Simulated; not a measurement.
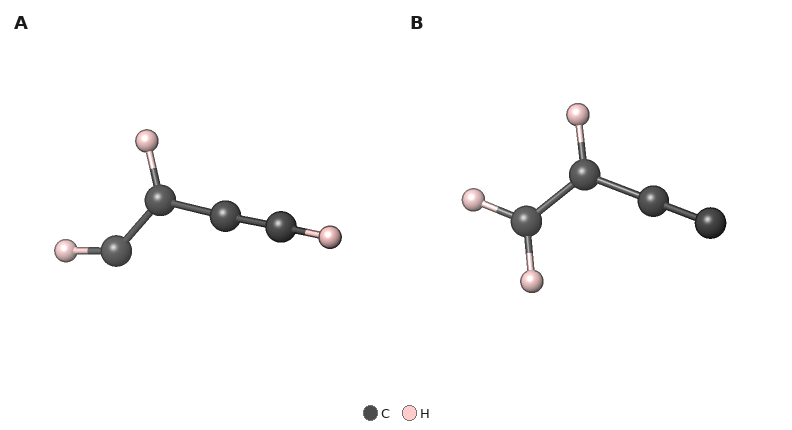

2 stationary structures of one formula. Charge 0, doublet. Geometries: PBE0-D4/def2-TZVP. Electronic energies: UHF-CCSD(T) (frozen core)/def2-TZVPP, without zero-point energy. No frequency run is at hand to confirm each as a minimum. Each is one conformer, not always the lowest.

> Which structure is the most stable?

A is lowest (Cs); B lies 72.7 kJ/mol above it.

Give E(B) − E(A) in kJ/mol at these levels too: r2SCAN-D4/def2-TZVPP; ωB97M-V/def2-TZVPP; PBE0-D4/def2-TZVPP; PBE0-D4/def2-TZVP; UHF-CCSD(T) (frozen core)/def2-TZVPP; B3LYP-D4/def2-TZVPP; PBE-D4/def2-TZVPP.

```csv
level,E(B) − E(A) (kJ/mol)
r2SCAN-D4/def2-TZVPP,+67.6
ωB97M-V/def2-TZVPP,+60.7
PBE0-D4/def2-TZVPP,+70.0
PBE0-D4/def2-TZVP,+69.7
UHF-CCSD(T) (frozen core)/def2-TZVPP,+72.7
B3LYP-D4/def2-TZVPP,+61.8
PBE-D4/def2-TZVPP,+63.2
```

The determinant isn't a pure spin state (⟨S²⟩ up to 1.18).

Run times: 14 timed runs behind this (inputs of 7 atoms) needed 3.8 s to 2 min of wall time each (median 9.5 s), on 2 threads of Intel Xeon Platinum 8259CL. The hosts were shared, so the times are rough. The program was a development build.
